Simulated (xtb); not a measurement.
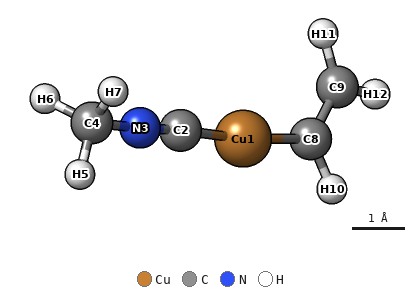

*The structure as given in the input (ball-and-stick view, seen at a tilt; atoms are numbered from 1 in the order of the input). Sticks mark near contacts.*

**Run report: C4H6CuN, calculation of the molecule and its ions**

System: C4H6CuN (Cu(CNMe)(vinyl)).
Method: GFN2-xTB (xtb 6.7.1 later snapshot).

The geometry was optimised with GFN2-xTB.

## Input (struc.xyz)
```
12

Cu    -0.083676    -0.331510    -0.813395
C     -0.075156    -0.263979     0.984636
N     -0.083581    -0.272592     2.151020
C     -0.083942    -0.246644     3.538240
H     -0.359311    -1.231664     3.920168
H     -0.805483     0.494002     3.888852
H      0.912477     0.017343     3.898188
C     -0.049432    -0.240455    -2.766588
C      0.224952     0.776889    -3.584248
H     -0.289980    -1.157259    -3.332332
H      0.484717     1.762145    -3.217870
H      0.208415     0.693725    -4.666660
```

## File input.inp
```
$chrg 0
$spin 0
$end
```

Run on 1 thread of Arm Neoverse V2, 24 GiB of memory available, shared host.

Launched with:
```bash
xtb struc.xyz --gfn 2 --vipea --acc 0.1 -I input.inp --parallel 1 | tee run.log
```

## The program's output
```
* xtb version 6.7.1
   ID    Z sym.   atoms
    1   29 Cu     1
    2    6 C      2, 4, 8, 9
    3    7 N      3
    4    1 H      5-7, 10-12

           -------------------------------------------------
          |                Calculation Setup                |
           -------------------------------------------------

          program call               : xtb struc.xyz --gfn 2 --vipea --acc 0.1 -I input.inp --parallel 1
          coordinate file            : struc.xyz
          omp threads                :                     1

           -------------------------------------------------
          |                 G F N 2 - x T B                 |
           -------------------------------------------------

      * Hamiltonian:
        H0-scaling (s, p, d)           1.850000    2.230000    2.230000
        zeta-weighting                 0.500000
      * Dispersion:
        s8                             2.700000
        a1                             0.520000
        a2                             5.000000
        s9                             5.000000
      * Repulsion:
        kExp                           1.500000    1.000000
        rExp                           1.000000
      * Coulomb:
        alpha                          2.000000
        third order                    shell-resolved
        anisotropic                    true
        a3                             3.000000
        a5                             4.000000
        cn-shift                       1.200000
        cn-exp                         4.000000
        max-rad                        5.000000

          ...................................................
          :                      SETUP                      :
          :.................................................:
          :  # basis functions                  36          :
          :  # atomic orbitals                  35          :
          :  # shells                           19          :
          :  # electrons                        38          :
          :  max. iterations                   250          :
          :  Hamiltonian                  GFN2-xTB          :
          :  restarted?                      false          :
          :  GBSA solvation                  false          :
          :  PC potential                    false          :
          :  electronic temp.          300.0000000     K    :
          :  accuracy                    0.1000000          :
          :  -> integral cutoff          0.3500000E+02      :
          :  -> integral neglect         0.1000000E-08      :
          :  -> SCF convergence          0.1000000E-06 Eh   :
          :  -> wf. convergence          0.1000000E-04 e    :
          :  Broyden damping             0.4000000          :
          :  net charge                          0          :
          :  unpaired electrons                  0          :
          ...................................................

 iter      E             dE          RMSdq      gap      omega  full diag
   1    -18.4615259 -0.184615E+02  0.860E+00    4.83       0.0  T
   2    -18.5257094 -0.641835E-01  0.634E+00    2.79       1.0  T
   3    -18.5375107 -0.118013E-01  0.372E+00    1.72       1.0  T
   4    -18.5987216 -0.612109E-01  0.176E+00    1.53       1.0  T
   5    -18.6021774 -0.345585E-02  0.111E+00    1.85       1.0  T
   6    -18.5853120  0.168655E-01  0.131E+00    1.16       1.0  T
   7    -18.6027015 -0.173895E-01  0.307E-01    1.83       1.0  T
   8    -18.6036862 -0.984680E-03  0.147E-01    1.72       1.0  T
   9    -18.6036824  0.381306E-05  0.118E-01    1.64       1.0  T
  10    -18.6037755 -0.931316E-04  0.502E-02    1.67       1.0  T
  11    -18.6037950 -0.195097E-04  0.211E-02    1.68       1.4  T
  12    -18.6037987 -0.371906E-05  0.277E-03    1.69      10.4  T
  13    -18.6037988 -0.272985E-07  0.122E-03    1.69      23.7  T
  14    -18.6037988 -0.546801E-08  0.455E-04    1.69      63.4  T
  15    -18.6037988 -0.168055E-08  0.122E-04    1.69     236.2  T
  16    -18.6037988 -0.310507E-11  0.531E-05    1.69     544.1  T
  17    -18.6037988 -0.132907E-10  0.113E-05    1.69    2544.4  T

   *** convergence criteria satisfied after 17 iterations ***

         #    Occupation            Energy/Eh            Energy/eV
      -------------------------------------------------------------
         1        2.0000           -0.7079160             -19.2634
       ...           ...                  ...                  ...
        13        2.0000           -0.3686372             -10.0311
        14        2.0000           -0.3683668             -10.0238
        15        2.0000           -0.3593188              -9.7776
        16        2.0000           -0.3514742              -9.5641
        17        2.0000           -0.3314763              -9.0199
        18        2.0000           -0.3314093              -9.0181
        19        2.0000           -0.3242528              -8.8234 (HOMO)
        20                         -0.2620803              -7.1316 (LUMO)
        21                         -0.2610738              -7.1042
        22                         -0.1592645              -4.3338
        23                         -0.0164774              -0.4484
        24                          0.0015078               0.0410
       ...                                ...                  ...
        35                          1.0952768              29.8040
      -------------------------------------------------------------
                  HL-Gap            0.0621725 Eh            1.6918 eV
             Fermi-level           -0.2934000 Eh           -7.9838 eV

 SCC (total)                   0 d,  0 h,  0 min,  0.006 sec
 SCC setup                      ...        0 min,  0.000 sec (  0.983%)
 Dispersion                     ...        0 min,  0.000 sec (  0.790%)
 classical contributions        ...        0 min,  0.000 sec (  0.111%)
 integral evaluation            ...        0 min,  0.001 sec ( 10.435%)
 iterations                     ...        0 min,  0.004 sec ( 64.980%)
 molecular gradient             ...        0 min,  0.001 sec ( 21.537%)
 printout                       ...        0 min,  0.000 sec (  1.011%)

         :::::::::::::::::::::::::::::::::::::::::::::::::::::
         ::                     SUMMARY                     ::
         :::::::::::::::::::::::::::::::::::::::::::::::::::::
         :: total energy             -18.334363937066 Eh    ::
         :: gradient norm              0.000024461510 Eh/a0 ::
         :: HOMO-LUMO gap              1.691800428290 eV    ::
         ::.................................................::
         :: SCC energy               -18.603842958399 Eh    ::
         :: -> isotropic ES            0.009366156898 Eh    ::
         :: -> anisotropic ES          0.002199567628 Eh    ::
         :: -> anisotropic XC         -0.012145087380 Eh    ::
         :: -> dispersion             -0.005889108293 Eh    ::
         :: repulsion energy           0.269479021333 Eh    ::
         :: add. restraining           0.000000000000 Eh    ::
         :: total charge              -0.000000000000 e     ::
         :::::::::::::::::::::::::::::::::::::::::::::::::::::

           -------------------------------------------------
          |        vertical delta SCC IP calculation        |
           -------------------------------------------------

 iter      E             dE          RMSdq      gap      omega  full diag
   1    -18.1271669 -0.181272E+02  0.260E+00    1.69       0.0  T
   2    -18.1403493 -0.131824E-01  0.229E+00    2.66       1.0  T
   3    -18.1707078 -0.303585E-01  0.136E+00    2.68       1.0  T
   4    -18.1726887 -0.198085E-02  0.827E-01    2.53       1.0  T
   5    -18.1748694 -0.218070E-02  0.394E-01    2.59       1.0  T
   6    -18.1754476 -0.578225E-03  0.220E-01    2.66       1.0  T
   7    -18.1755215 -0.739072E-04  0.168E-01    2.63       1.0  T
   8    -18.1754887  0.328380E-04  0.155E-01    2.63       1.0  T
   9    -18.1755784 -0.897637E-04  0.960E-02    2.60       1.0  T
  10    -18.1755878 -0.939382E-05  0.760E-02    2.60       1.0  T
  11    -18.1756007 -0.128224E-04  0.322E-02    2.61       1.0  T
  12    -18.1756019 -0.121556E-05  0.157E-02    2.60       1.8  T
  13    -18.1756024 -0.550669E-06  0.107E-02    2.61       2.7  T
  14    -18.1756028 -0.330944E-06  0.191E-03    2.61      15.1  T
  15    -18.1756027  0.204006E-08  0.171E-03    2.60      16.9  T
  16    -18.1756028 -0.163309E-07  0.205E-03    2.61      14.1  T
  17    -18.1756028 -0.477073E-09  0.176E-03    2.61      16.4  T
  18    -18.1756028 -0.421625E-08  0.743E-04    2.61      38.8  T
  19    -18.1756028 -0.807240E-09  0.220E-04    2.61     131.1  T
  20    -18.1756028 -0.648654E-10  0.380E-05    2.61     759.5  T
  21    -18.1756028 -0.202860E-11  0.613E-06    2.61    4705.8  T
     SCC iter.                  ...        0 min,  0.005 sec
     gradient                   ...        0 min,  0.001 sec
------------------------------------------------------------------------
empirical IP shift (eV):    4.8455
delta SCC IP (eV):    6.8063
------------------------------------------------------------------------
           -------------------------------------------------
          |        vertical delta SCC EA calculation        |
           -------------------------------------------------

 iter      E             dE          RMSdq      gap      omega  full diag
   1    -18.6474932 -0.186475E+02  0.367E+00    0.03       0.0  T
   2    -18.6678908 -0.203976E-01  0.335E+00    0.30       1.0  T
   3    -18.7250148 -0.571240E-01  0.196E+00    0.03       1.0  T
   4    -18.7313008 -0.628607E-02  0.161E+00    0.22       1.0  T
   5    -18.7420386 -0.107378E-01  0.977E-01    0.14       1.0  T
   6    -18.7345664  0.747216E-02  0.861E-01    0.22       1.0  T
   7    -18.7431718 -0.860539E-02  0.216E-01    0.14       1.0  T
   8    -18.7432579 -0.861094E-04  0.126E-01    0.14       1.0  T
   9    -18.7432618 -0.382385E-05  0.665E-02    0.14       1.0  T
  10    -18.7432791 -0.172947E-04  0.302E-02    0.15       1.0  T
  11    -18.7432794 -0.354122E-06  0.150E-02    0.15       1.9  T
  12    -18.7432803 -0.912460E-06  0.691E-03    0.15       4.2  T
  13    -18.7432804 -0.593940E-07  0.304E-03    0.15       9.5  T
  14    -18.7432804 -0.455143E-07  0.928E-04    0.15      31.1  T
  15    -18.7432804 -0.261880E-08  0.331E-04    0.15      87.3  T
  16    -18.7432804 -0.468638E-09  0.237E-04    0.15     121.9  T
  17    -18.7432804 -0.151314E-09  0.103E-04    0.15     280.7  T
  18    -18.7432804 -0.500435E-10  0.422E-05    0.15     684.1  T
  19    -18.7432804 -0.740030E-11  0.791E-06    0.15    3647.8  T
     SCC iter.                  ...        0 min,  0.004 sec
     gradient                   ...        0 min,  0.001 sec
------------------------------------------------------------------------
empirical EA shift (eV):    4.8455
delta SCC EA (eV):   -1.0500
------------------------------------------------------------------------
           -------------------------------------------------
          |                Property Printout                |
           -------------------------------------------------

    * Orbital Energies and Occupations

         #    Occupation            Energy/Eh            Energy/eV
      -------------------------------------------------------------
         1        2.0000           -0.5014092             -13.6440
       ...           ...                  ...                  ...
         8        2.0000           -0.2976257              -8.0988
         9        2.0000           -0.2860123              -7.7828
        10        2.0000           -0.2777266              -7.5573
        11        2.0000           -0.2733432              -7.4380
        12        2.0000           -0.2462128              -6.6998
        13        2.0000           -0.1899257              -5.1681
        14        2.0000           -0.1896511              -5.1607
        15        2.0000           -0.1334021              -3.6301
        16        2.0000           -0.1290577              -3.5118
        17        2.0000           -0.1132102              -3.0806
        18        2.0000           -0.1008003              -2.7429
        19        2.0000           -0.0993712              -2.7040
        20        0.9446           -0.0281901              -0.7671 (HOMO)
        21        0.0554           -0.0228003              -0.6204 (LUMO)
        22                          0.0148758               0.4048
        23                          0.1689876               4.5984
        24                          0.1750608               4.7636
        25                          0.2189581               5.9582
        26                          0.2632964               7.1647
        27                          0.3348444               9.1116
        28                          0.3360399               9.1441
        29                          0.3369644               9.1693
        30                          0.3543762               9.6431
        31                          0.3995731              10.8729
       ...                                ...                  ...
        35                          1.3353389              36.3364
      -------------------------------------------------------------
                  HL-Gap            0.0053898 Eh            0.1467 eV
             Fermi-level           -0.0446379 Eh           -1.2147 eV

     #   Z          covCN         q      C6AA      α(0)
     1  29          1.739    -0.423   156.710    28.505
     2   6          1.794    -0.030    32.005     9.143
     3   7          1.821    -0.186    25.832     7.531
     4   6          3.684     0.008    20.642     6.505
     5   1          0.924     0.015     2.809     2.621
     6   1          0.924     0.007     2.933     2.678
     7   1          0.924     0.007     2.937     2.680
     8   6          2.757    -0.097    30.414     9.031
     9   6          2.832    -0.112    30.816     9.097
    10   1          0.923    -0.060     4.354     3.263
    11   1          0.925    -0.057     4.271     3.232
    12   1          0.925    -0.074     4.723     3.398

 Mol. C6AA /au·bohr⁶  :       2480.490177
 Mol. C8AA /au·bohr⁸  :      82814.450696
 Mol. α(0) /au        :         87.684711

Wiberg/Mayer (AO) data.
largest (>0.10) Wiberg bond orders for each atom

 ---------------------------------------------------------------------------
     #   Z sym  total        # sym  WBO       # sym  WBO       # sym  WBO
 ---------------------------------------------------------------------------
     1  29      2.517 --     2      1.251     8      1.007     3      0.145
     2   6      3.575 --     3      2.117     1      1.251
     3   7      3.355 --     2      2.117     4      1.052     1      0.145
     4   6      3.994 --     3      1.052     5      0.969     6      0.965
                             7      0.965
     5   1      0.997 --     4      0.969
     6   1      0.994 --     4      0.965
     7   1      0.994 --     4      0.965
     8   6      3.916 --     9      1.847     1      1.007    10      0.960
     9   6      3.899 --     8      1.847    11      0.976    12      0.968
    10   1      0.996 --     8      0.960
    11   1      0.997 --     9      0.976
    12   1      0.994 --     9      0.968
 ---------------------------------------------------------------------------

Topologies differ in total number of bonds
Writing topology from bond orders to xtbtopo.mol

molecular dipole:
                 x           y           z       tot (Debye)
 q only:        0.003       0.068       2.753
   full:       -0.004       0.041       2.811       7.146
molecular quadrupole (traceless):
                xx          xy          yy          xz          yz          zz
 q only:       10.752      -0.605       8.691       0.884       2.754     -19.443
  q+dip:        6.420       0.043       6.619       0.725       2.378     -13.039
   full:        8.380       0.107       8.807       0.812       2.585     -17.186

           -------------------------------------------------
          | TOTAL ENERGY              -18.473845619613 Eh   |
          | GRADIENT NORM               0.191645417211 Eh/α |
          | HOMO-LUMO GAP               0.146663746698 eV   |
           -------------------------------------------------

------------------------------------------------------------------------
------------------------------------------------------------------------
 total:
 *  cpu-time:     0 d,  0 h,  0 min,  0.025 sec
 * ratio c/w:     1.000 speedup
 SCF:
 *  cpu-time:     0 d,  0 h,  0 min,  0.019 sec
 * ratio c/w:     1.000 speedup
```

## Standard error
```
normal termination of xtb
```

## Key numbers

| quantity | value |
| --- | --- |
| outcome | converged |
| electrons treated | 38 |
| total energy | −18.334364 hartree |
| dispersion energy | −0.005889 hartree |
| basis functions | 36 |
| peak memory | 0.074 GiB |

## Notes

Settings chosen away from the usual ones: method = gfn2-xtb; task = vipea; x = {"accuracy": 0.1}; geo = {"prev": "A"}.
